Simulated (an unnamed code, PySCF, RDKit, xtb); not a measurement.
# BSi2H2F+: from the formula to a structure

Task: start from the formula BSi2H2F+ (charge +1, odd number of electrons), draw up candidate structures, narrow them down in stages, and characterise the one that lies lowest at 298.15 K.

Plan: many cheap relaxations first (GFN2-xTB), then density-functional screening, relaxation at B3LYP-D3(BJ)/def2-SVP, vibrations and a final energy. The numbers are computed, not measured.

6 further runs of the same task are left out: 6 set aside as unsound or not needed.

**1. Candidates**

A program enumerates the bonding patterns with one Lewis structure each (two rings at most, one unusual centre or charged pair), with their diastereomers. O–O, O–halogen and N–halogen bonds and N–N–N chains are not drawn. That gives 20 candidates.

c077 F[Si+]1[B][SiH2]1; c124 F[SiH]B=[SiH+]; c130 F/B=[Si]\[SiH2+]; c159 [BH]/[SiH]=[Si+]/F; c189 F[B][SiH]=[SiH+]; c223 [BH]/[SiH]=[Si+]\F; c228 F[Si@@H]1[B][SiH+]1; c350 F/[Si]=B\[SiH2+]; c510 B/[Si]=[Si+]/F; c587 B/[Si]=[Si+]\F; c726 [B]=[Si](F)[SiH2+]; c731 FB1[SiH][SiH+]1; c777 [B]=[Si+][SiH2]F; c783 F[Si]1B[SiH+]1; c813 FB[Si]=[SiH+]; c835 [BH][Si](F)=[SiH+]; c846 F/[Si]=B/[SiH2+]; c895 [B]=[SiH][SiH+]F; c979 B=[Si][SiH+]F; c984 F/B=[Si]/[SiH2+].

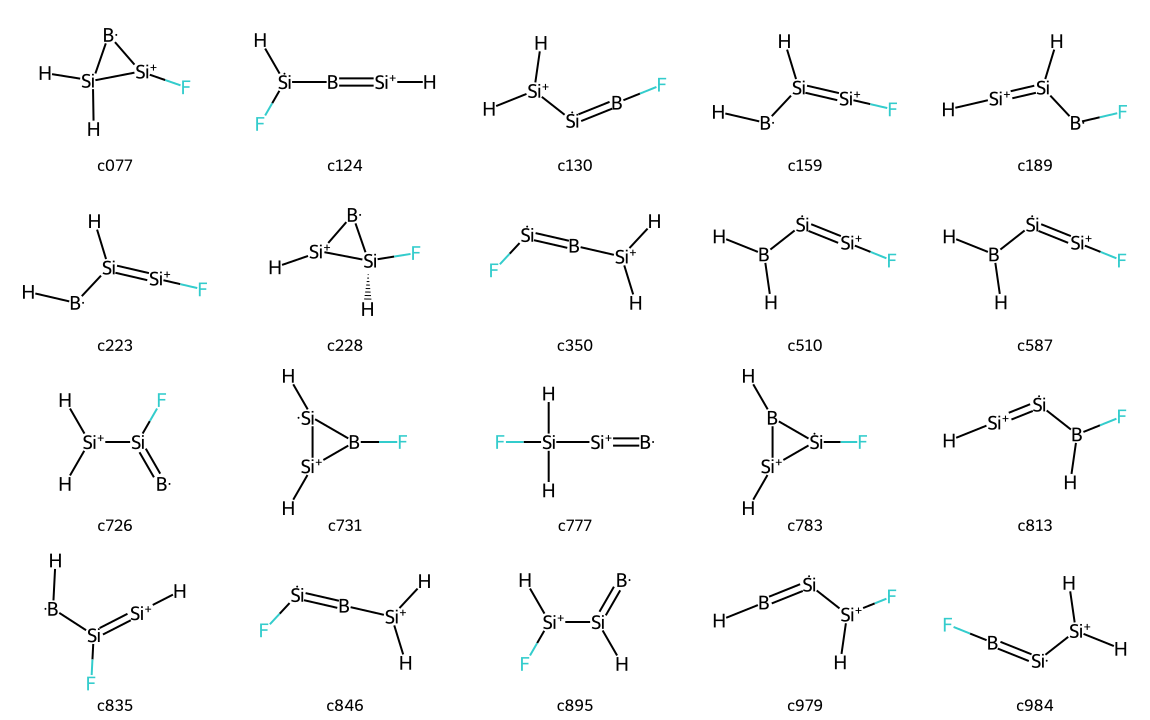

Structural formulas of the candidates.

Candidates are built by distance geometry, with a force field where one applies, in up to four conformers (letters a to d). 16 starts with atoms placed at random are added, to find patterns that the rules miss.

**2. First filter: tight binding**

All 59 starts are relaxed the same way. One of them, c124b (enumerated, embedded by distance geometry and UFF), in full:

File start.xyz:

```xyz
6
c124b
B      2.393704    -0.912458    -0.473508
F      2.096953     0.604923     1.687239
Si     0.957017    -0.673525     1.428513
Si     3.458436    -1.461708    -1.387147
H      1.170784    -1.999262     1.335535
H      3.852639    -1.696078     0.218921
```

On the command line:

```sh
$ xtb start.xyz --gfn 2 --opt --chrg 1 --uhf 1
```

Log, shortened:

```text
* xtb version 6.7.1
[...]
          :  # basis functions                  30          :
[...]
          :  # electrons                        19          :
[...]
          :  Hamiltonian                  GFN2-xTB          :
[...]
          :  net charge                          1          :
          :  unpaired electrons                  1          :
[...]
   *** convergence criteria satisfied after 33 iterations ***
[...]
   *** GEOMETRY OPTIMIZATION CONVERGED AFTER 42 ITERATIONS ***
[...]
   *** convergence criteria satisfied after 3 iterations ***
[...]
         ::                     SUMMARY                     ::
         :::::::::::::::::::::::::::::::::::::::::::::::::::::
         :: total energy             -10.000533028884 Eh    ::
         :: gradient norm              0.000500384073 Eh/a0 ::
         :: HOMO-LUMO gap              1.770807450010 eV    ::
         ::.................................................::
         :: SCC energy               -10.056647850921 Eh    ::
         :: -> isotropic ES            0.111517296607 Eh    ::
         :: -> anisotropic ES         -0.012940179590 Eh    ::
         :: -> anisotropic XC         -0.027181656930 Eh    ::
         :: -> dispersion             -0.003143320934 Eh    ::
         :: repulsion energy           0.056114822037 Eh    ::
         :: add. restraining           0.000000000000 Eh    ::
         :: total charge               1.000000000000 e     ::
         :::::::::::::::::::::::::::::::::::::::::::::::::::::
[...]
        10        1.0005           -0.5143959             -13.9974 (HOMO)
        11                         -0.4493199             -12.2266 (LUMO)
[...]
          | TOTAL ENERGY              -10.000533028884 Eh   |
          | GRADIENT NORM               0.000500384073 Eh/α |
          | HOMO-LUMO GAP               1.770807450010 eV   |
           -------------------------------------------------
[...]
```

**3. The minima found**

57 of the 59 relaxations converged; 27 ended on a minimum already found. 30 distinct structures remain, the lowest 22 here:

```tsv
label	start	SMILES after	spin	energy (kcal/mol)	note
c587b	drawn	[BH2][Si][Si][F] ‡	doublet	0.0	
c680	random and drawn	[F][SiH][BH][Si] ‡	doublet	4.8	
c228a	drawn	F[SiH]B=[SiH+]	doublet	6.0	bonds changed
c124a	drawn	F[SiH]B=[SiH+]	doublet	7.4	
c988	random and drawn	[F][Si][BH][SiH] ‡	doublet	13.7	
c077a	drawn	[F][Si][B][SiH2] ‡	doublet	15.4	bonds changed
c400	random	[F][BH][Si][SiH] ‡	doublet	17.6	
c813a	drawn	FB[Si]=[SiH+]	doublet	18.5	
c783a	drawn	F[Si]1B[SiH+]1	doublet	22.1	
c846a	drawn and random	[F][B]([Si])[SiH2] ‡	doublet	27.0	bonds changed
c979a	drawn	B=[Si][SiH+]F	doublet	28.3	
c421	random and drawn	[BH][SiH][Si][F] ‡	doublet	33.4	
c223a	drawn	[BH][SiH][Si][F] ‡	doublet	33.9	
c223b	drawn	[BH][SiH][Si][F] ‡	doublet	34.0	
c731a	drawn	FB1[SiH][SiH+]1	doublet	34.9	
c130b	drawn	F/B=[Si]\[SiH2+]	doublet	35.8	
c130c	drawn	F/B=[Si]\[SiH2+]	doublet	36.0	
c835a	drawn	[BH][Si]([F])[SiH] ‡	doublet	38.3	
c984b	drawn	[F][B]1[Si][SiH2]1 ‡	doublet	40.5	
c167	random	[F][BH]([Si])[SiH] ‡	doublet	41.9	
c189a	drawn	[F][B][SiH][SiH] ‡	doublet	42.1	
c846b	drawn	[F][BH][Si].[SiH] ‡	doublet	51.8	loosely bound
```

‡ marks the bonded skeleton alone, with all bonds drawn single: no Lewis structure was assigned that passes a check against the bond lengths.

GFN2-xTB has no spin polarisation, so it can't rank spin states and is rough for open shells.

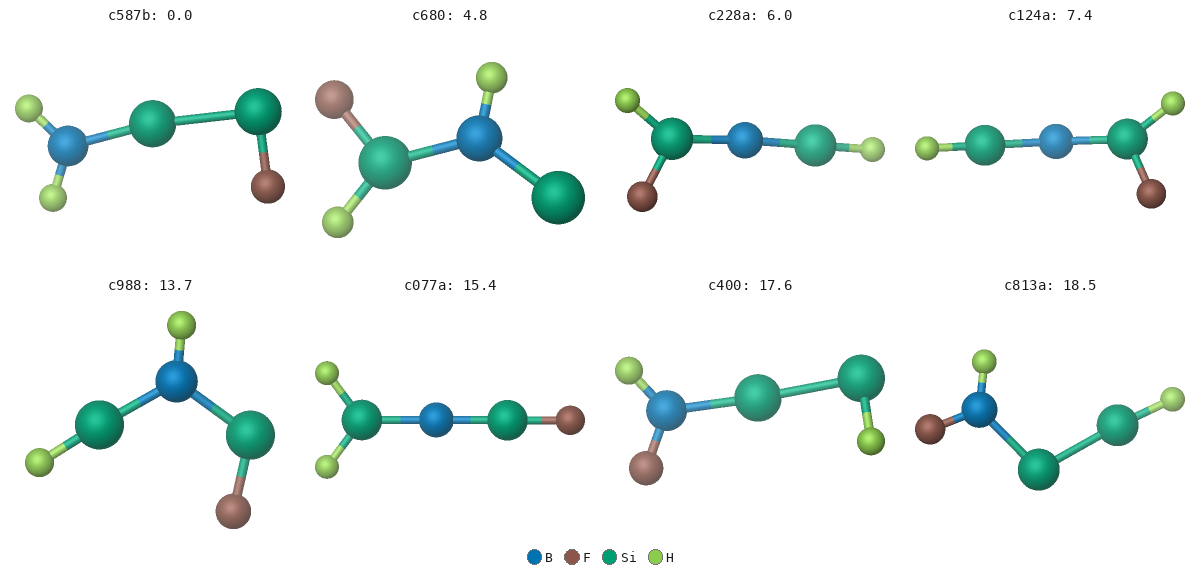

The 8 lowest minima that did not fall apart, with their GFN2-xTB energies in kcal/mol.

**4. Second filter: single points**

A choice of the minima (the low ones first, few conformers of a pattern, up to a cap) and the lowest that fell apart get a single point at r2SCAN-D4/def2-SVP on the tight-binding geometry, and one at HF/STO-3G for comparison. The first, c587b:

File input.yaml:

```yaml
crystal:
  periodic: [false, false, false]
  atoms:
    - symbol: B
      position_ang: [0.684100, -2.127755, -0.159500]
    - symbol: F
      position_ang: [0.900891, 1.593736, -2.569292]
    - symbol: Si
      position_ang: [0.956443, -0.251429, -0.403939]
    - symbol: Si
      position_ang: [1.215143, 1.968292, -1.016473]
    - symbol: H
      position_ang: [0.421750, -2.827736, -1.061495]
    - symbol: H
      position_ang: [0.769973, -2.630181, 0.893890]
basis:
  gaussian: {orbitals: def2-SVP}
total_charge: 1
hamiltonian: {xc: {name: r2SCAN}, dispersion: d4}
output: {orbitals: {seedname: orbitals}}
magnetization: {spin_polarized: true, initial_magnetization: 1}
scf: {lower_state_search: off}
```

On the command line:

```sh
$ dft run input.yaml --threads 1 --pin off --max-ram 2610MiB --events-out events.jsonl --progress --plain --runs-dir runs
```

Log, shortened:

```text
Warning: RAYON_NUM_THREADS=1 ignored (pool sized by the plan → 1); use --threads N
Functional definition: r2SCAN
  name "r2SCAN"
[...]
810 factors; their error is unknown
[...]
mean field -19159.46840692 eV, -704.0974772002 hartree, gradient 2.7e-6 eV, S^2 0.760151; 0 other end points of the search recorded, 0 dependent functions left out
reference -19159.46841880 eV, -704.0974776369 hartree; 22, 21 occupied and 52, 53 virtual orbitals, 810 factors
Total energy: -19159.49545307 eV, -704.0984711279 hartree
Checks for a lower state left out: stability, starts, cluster_reference, orbital_swaps, neighbouring_geometries, increment
```

Wall time 2.4 s (1 thread of Intel Xeon 6975P-C (Granite Rapids), shared host).

Relative energies in kcal/mol, each column from its lowest structure that stays in one piece:

```tsv
label	SMILES	spin	GFN2-xTB	HF/STO-3G	r2SCAN-D4/def2-SVP
c680	[F][SiH][BH][Si] ‡	doublet	4.8	20.1	0.0
c400	[F][BH][Si][SiH] ‡	doublet	17.6	0.0	5.0
c813a	FB[Si]=[SiH+]	doublet	18.5	16.7	8.0
c587b	[BH2][Si][Si][F] ‡	doublet	0.0	15.9	15.3
c988	[F][Si][BH][SiH] ‡	doublet	13.7	53.1	15.4
c228a	F[SiH]B=[SiH+]	doublet	6.0	72.9	16.4
c783a	F[Si]1B[SiH+]1	doublet	22.1	90.9	16.5
c124a	F[SiH]B=[SiH+]	doublet	7.4	74.5	18.0
c077a	[F][Si][B][SiH2] ‡	doublet	15.4	82.8	26.4
c916	[BH][F].[Si][SiH] ‡	doublet	62.1	76.7	57.3
```

‡ marks the bonded skeleton alone, with all bonds drawn single: no Lewis structure was assigned that passes a check against the bond lengths.

**5. A second chance for lost patterns**

Some ordinary bonding patterns rearranged or fell apart under GFN2-xTB. Their starts are relaxed at r2SCAN-D4/def2-SVP instead (label ending in r). The first, c077ar:

File input.yaml:

```yaml
crystal:
  periodic: [false, false, false]
  atoms:
    - {symbol: B, position_ang: [0.068526, -1.891600, 0.141454]}
    - {symbol: F, position_ang: [-3.232438, -0.398126, 0.721851]}
    - {symbol: Si, position_ang: [-1.548011, -0.704528, 0.698382]}
    - {symbol: Si, position_ang: [0.366301, -0.390853, 1.362292]}
    - {symbol: H, position_ang: [0.852577, 0.876701, 0.743078]}
    - {symbol: H, position_ang: [0.546299, -0.654736, 2.774903]}
basis:
  gaussian:
    orbitals: def2-SVP
total_charge: 1
magnetization:
  spin_polarized: true
  initial_magnetization: 1
hamiltonian:
  xc: r2scan
  dispersion: d4
relax:
  f_tol: 0.01
output: {orbitals: {seedname: orbitals}}
```

On the command line:

```sh
$ dft run input.yaml --threads 1 --pin off --max-ram 2610MiB --events-out events.jsonl --progress --plain --runs-dir runs
```

Log, shortened:

```text
Warning: RAYON_NUM_THREADS=1 ignored (pool sized by the plan → 1); use --threads N
[...]
Functional definition: r2SCAN
  name "r2SCAN"
[...]
810 factors; their error is unknown
[...]
mean field -19157.27277275 eV, -704.0167891329 hartree, gradient 7.6e-7 eV, S^2 1.127735; 8 other end points of the search recorded, 0 dependent functions left out
[...]
reference -19157.27278377 eV, -704.0167895376 hartree; 22, 21 occupied and 52, 53 virtual orbitals, 810 factors
[...]
Atom 1 at    -3.381705    -0.554897     0.555669 Å, force     0.008807    -0.001050     0.000700 eV/Å
Atom 2 at    -1.835931    -0.890734     0.564787 Å, force    -0.008818     0.000370    -0.000976 eV/Å
Atom 3 at     0.519457    -0.321411     1.404615 Å, force    -0.000183     0.000133     0.000190 eV/Å
Atom 4 at     1.154164     0.906334     0.854916 Å, force     0.000450     0.001083    -0.001104 eV/Å
Atom 5 at     0.814850    -0.605726     2.834417 Å, force    -0.000345    -0.000791     0.001058 eV/Å
Dipole moment:     0.556639    -0.001333     0.094688 e Å
```

Wall time 45 s (1 thread of Intel Xeon 6975P-C (Granite Rapids), shared host).

Energies at r2SCAN-D4/def2-SVP after that relaxation, from the lowest structure of the screen (which was not relaxed at this level):

```tsv
label	SMILES	spin	energy (kcal/mol)
c077ar	F[Si+]1[B][SiH2]1	doublet	19.7
```

**6. Third filter: density-functional geometries**

6 candidates are relaxed at B3LYP-D3(BJ)/def2-SVP (chosen among the lowest in one piece). The first, c680:

File input.yaml:

```yaml
basis:
  gaussian:
    orbitals: def2-SVP
crystal:
  periodic: [false, false, false]
  atoms:
    - {symbol: B, position_ang: [-0.462717, 1.307644, -0.246118]}
    - {symbol: F, position_ang: [-0.534993, -0.964164, 1.679579]}
    - {symbol: Si, position_ang: [-0.958912, -0.468579, 0.224653]}
    - {symbol: Si, position_ang: [-0.764738, 2.312661, -1.896433]}
    - {symbol: H, position_ang: [0.124110, 1.890209, 0.596824]}
    - {symbol: H, position_ang: [-1.635100, -1.648200, -0.284195]}
relax:
  f_tol: 0.003
total_charge: 1
magnetization:
  spin_polarized: true
  initial_magnetization: 1
hamiltonian:
  xc: {name: B3LYP}
  dispersion: d3bj
```

On the command line:

```sh
$ dft run input.yaml --threads 1 --pin off --max-ram 2610MiB --events-out events.jsonl --progress --plain --runs-dir runs
```

Log, shortened:

```text
Warning: RAYON_NUM_THREADS=1 ignored (pool sized by the plan → 1); use --threads N
[...]
Functional definition: B3LYP
  name "B3LYP"
[...]
751 factors; integrals over basis functions are off by at most 2.8e-4 eV
[...]
mean field -19164.51543409 eV, -704.2829520277 hartree, gradient 2.3e-5 eV, S^2 0.751816; 4 other end points of the search recorded, 0 dependent functions left out
[...]
Atom 1 at    -0.524351    -1.015024     1.767055 Å, force    -0.000235     0.000113    -0.000295 eV/Å
Atom 2 at    -0.932998    -0.503820     0.314793 Å, force    -0.000118    -0.000701     0.000329 eV/Å
Atom 3 at    -0.771235     2.314415    -1.900128 Å, force    -0.000021     0.000029     0.000288 eV/Å
Atom 4 at     0.128134     1.939357     0.549643 Å, force    -0.000361    -0.000600    -0.000473 eV/Å
Atom 5 at    -1.651672    -1.586638    -0.388299 Å, force     0.000359     0.000404     0.000294 eV/Å
Dipole moment:    -0.187781     0.309175    -0.733173 e Å
```

It took 19 s on 1 thread of Intel Xeon 6975P-C (Granite Rapids), shared host.

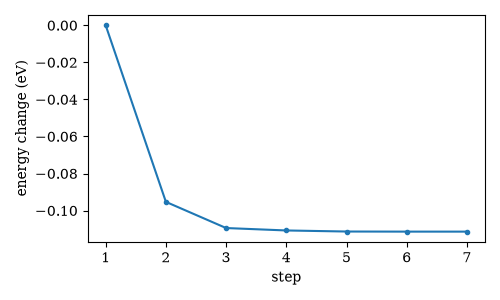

Energy along the run, all evaluated steps.

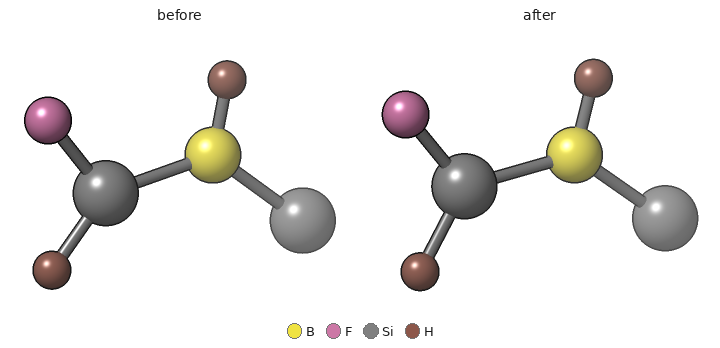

Before and after, at one scale.

After the run. Bond lengths: B1–Si3 1.932 Å, F2–Si3 1.593 Å, B1–Si4 1.953 Å, B1–H5 1.214 Å, Si3–H6 1.478 Å. Angles: B1–Si3–F2 120.8°, Si3–B1–Si4 134.9°, B1–Si3–H6 130.3°, F2–Si3–H6 108.9°, Si3–B1–H5 114.5°, Si4–B1–H5 110.6°.

**7. After refinement**

```tsv
label	spin	r2SCAN-D4/def2-SVP (kcal/mol)	B3LYP-D3(BJ)/def2-SVP, relaxed (kcal/mol)	time	note
c400	doublet	5.0	0.0	37 s	H-bridged
c988	doublet	15.4	3.8	91 s	rearranged to [F][SiH][BH][Si] ‡
c680	doublet	0.0	5.2	19 s	
c813a	doublet	8.0	7.9	51 s	
c587b	doublet	15.3	13.9	80 s	
c228a	doublet	16.4	26.9	24 s
```

‡ marks the bonded skeleton alone, with all bonds drawn single: no Lewis structure was assigned that passes a check against the bond lengths.

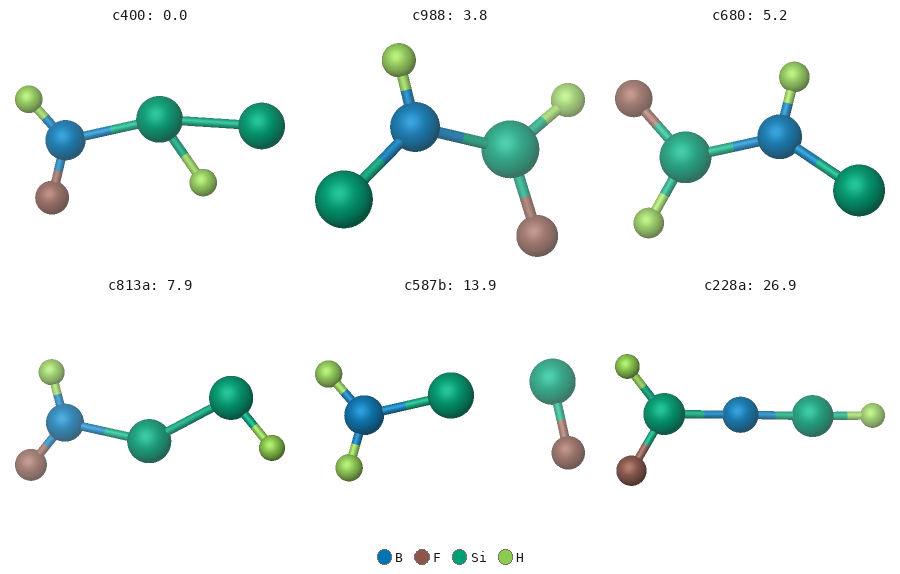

The relaxed structures, with energies at B3LYP-D3(BJ)/def2-SVP in kcal/mol.

**8. Harmonic analysis of the finalists**

The lowest few in one piece go on as finalists (c587b, c228a drop out). Harmonic vibrations at B3LYP-D3(BJ)/def2-SVP test each finalist and give the zero-point energy and the thermal terms. The first, c400:

File input.yaml:

```yaml
crystal:
  periodic: [false, false, false]
  atoms:
    - {symbol: B, position_ang: [-1.568253, -0.316273, 0.140170]}
    - {symbol: F, position_ang: [-1.357219, -1.171938, 1.085451]}
    - {symbol: Si, position_ang: [0.149604, 0.464514, -0.800749]}
    - {symbol: Si, position_ang: [2.259686, 0.911238, -1.384884]}
    - {symbol: H, position_ang: [1.557551, -0.171368, -0.149213]}
    - {symbol: H, position_ang: [-2.648931, 0.051137, -0.225115]}
basis:
  gaussian:
    orbitals: def2-SVP
total_charge: 1
magnetization:
  spin_polarized: true
  initial_magnetization: 1
phonons: {}
hamiltonian:
  xc: {name: B3LYP}
  dispersion: d3bj
scf:
  lower_state_search: "off"
```

On the command line:

```sh
$ dft run input.yaml --threads 1 --pin off --max-ram 2610MiB --events-out events.jsonl --progress --plain --runs-dir runs
```

Log, shortened:

```text
Warning: RAYON_NUM_THREADS=1 ignored (pool sized by the plan → 1); use --threads N
Functional definition: B3LYP
  name "B3LYP"
[...]
762 factors; integrals over basis functions are off by at most 2.9e-4 eV
[...]
mean field -19164.87144691 eV, -704.2960352577 hartree, gradient 2.3e-6 eV, S^2 0.753456; 0 other end points of the search recorded, 0 dependent functions left out
[...]
Atom 4 at     1.557551    -0.171368    -0.149213 Å, force     0.000048    -0.000004     0.000000 eV/Å
Atom 5 at    -2.648931     0.051137    -0.225115 Å, force     0.000025     0.000044    -0.000046 eV/Å
Dipole moment:     0.305443     0.363329    -0.417556 e Å
Vibrations: 55.20 85.92 135.70 274.02 458.65 602.05 723.07 851.25 1048.12 1376.78 1554.82 2698.16 cm⁻¹, zero-point energy 0.611474 eV
Checks for a lower state left out: stability, starts, cluster_reference, orbital_swaps, neighbouring_geometries, increment
```

It took 43 s on 1 thread of Intel Xeon 6975P-C (Granite Rapids), shared host.

**9. c680 is a saddle point: moving off it**

The lowest mode of c680 is imaginary, 32i cm⁻¹. The structure is pushed 0.25 Å along it and relaxed again.

File input.yaml:

```yaml
crystal:
  periodic: [false, false, false]
  atoms:
    - {symbol: B, position_ang: [-0.565553, 1.316651, -0.235869]}
    - {symbol: F, position_ang: [-0.463450, -1.038987, 1.740986]}
    - {symbol: Si, position_ang: [-0.968631, -0.497281, 0.323458]}
    - {symbol: Si, position_ang: [-0.743442, 2.299289, -1.919591]}
    - {symbol: H, position_ang: [-0.088739, 2.018878, 0.638299]}
    - {symbol: H, position_ang: [-1.697669, -1.572448, -0.373153]}
basis:
  gaussian:
    orbitals: def2-SVP
total_charge: 1
magnetization:
  spin_polarized: true
  initial_magnetization: 1
hamiltonian:
  xc: {name: B3LYP}
  dispersion: d3bj
relax:
  f_tol: 0.003
```

On the command line:

```sh
$ dft run input.yaml --threads 1 --pin off --max-ram 2610MiB --events-out events.jsonl --progress --plain --runs-dir runs
```

Log, shortened:

```text
Warning: RAYON_NUM_THREADS=1 ignored (pool sized by the plan → 1); use --threads N
[...]
Functional definition: B3LYP
  name "B3LYP"
[...]
751 factors; integrals over basis functions are off by at most 2.7e-4 eV
[...]
mean field -19164.62901397 eV, -704.2871260112 hartree, gradient 3.5e-5 eV, S^2 0.752373; 4 other end points of the search recorded, 0 dependent functions left out
[...]
Atom 1 at    -0.236179    -1.109644     1.600147 Å, force    -0.000873     0.000076    -0.000977 eV/Å
Atom 2 at    -0.987331    -0.492263     0.338254 Å, force     0.001672     0.000798     0.001376 eV/Å
Atom 3 at    -0.515011     2.250743    -1.929923 Å, force     0.000139    -0.000013     0.000434 eV/Å
Atom 4 at    -0.322489     2.093600     0.657947 Å, force    -0.000136    -0.000825    -0.000200 eV/Å
Atom 5 at    -1.847391    -1.529704    -0.267576 Å, force    -0.000625    -0.001146     0.000071 eV/Å
Dipole moment:    -0.266279     0.317458    -0.658130 e Å
```

It took 37 s on 1 thread of Intel Xeon 6975P-C (Granite Rapids), shared host.

The energy changes by -0.07 kcal/mol.

**10. Thermal terms of the finalists**

At 298.15 K and 1 atm, ideal gas, rigid rotor and harmonic oscillator:

```tsv
label	SMILES	spin	point group	lowest mode (cm⁻¹)	zero-point (kcal/mol)	G − E (kcal/mol)
c400	[F][BH][Si]1[H][Si]1 ‡	doublet	Cs	55	14.1	-5.7
c988	[F][SiH][BH][Si] ‡	doublet	Cs	51	14.3	-5.4
c680	[F][SiH][BH][Si] ‡	doublet	C1	36	14.2	-5.8
c813a	FB[Si]=[SiH+]	doublet	Cs	33	14.0	-6.2
```

Chiral structures get −RT ln 2 for their mirror image.

‡ marks the bonded skeleton alone, with all bonds drawn single: no Lewis structure was assigned that passes a check against the bond lengths.

(Part 1 of 2 ends here.)
